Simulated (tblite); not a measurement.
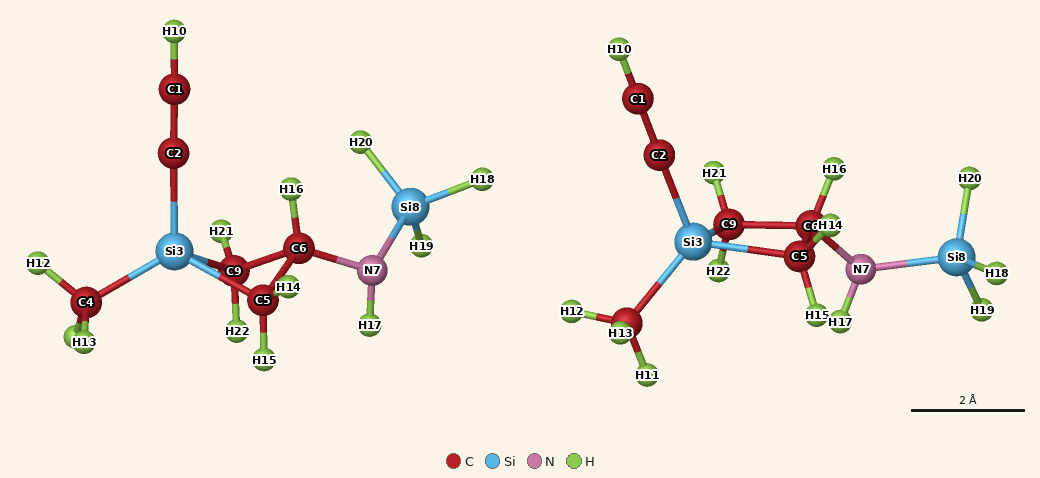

Two geometries of C$_{6}$H$_{13}$NSi$_{2}$, drawn at one scale. One is the start of a relaxation, the other its converged end. The picture is a ball-and-stick view, seen at a tilt.

Computed with tblite 0.8.0, GFN2-xTB geometry optimisation, gas phase. 

Question: Which of the two is the end point?

Answer: The right one is the relaxed one. After 177 geometry steps the energy has fallen by 40.1 kcal/mol. The atom that moves furthest after the best rigid fit is H18 (1.91 Å). By element the largest moves are H 1.91 Å, C 1.18 Å, N 1.13 Å, Si 1.03 Å. Near-neighbour distances that change, for instance: N7–Si8 1.797 → 1.716 Å, Si3–C4 1.824 → 1.899 Å, Si3–C5 1.854 → 1.911 Å, C4–H13 1.128 → 1.085 Å. Among the angles between lasting bonds that change: C5–C6–C9 85.6° → 100.1°, C6–N7–Si8 112.3° → 123.9°, N7–C6–H16 117.7° → 107.4°. Among other motions, torsion angles change about Si3–C4 by about 45°, C5–C6 by about 35°, C6–C9 by about 30°. The run took 6.7 s on 1 thread of Intel(R) Xeon(R) Processor @ 2.50GHz, on a shared host.
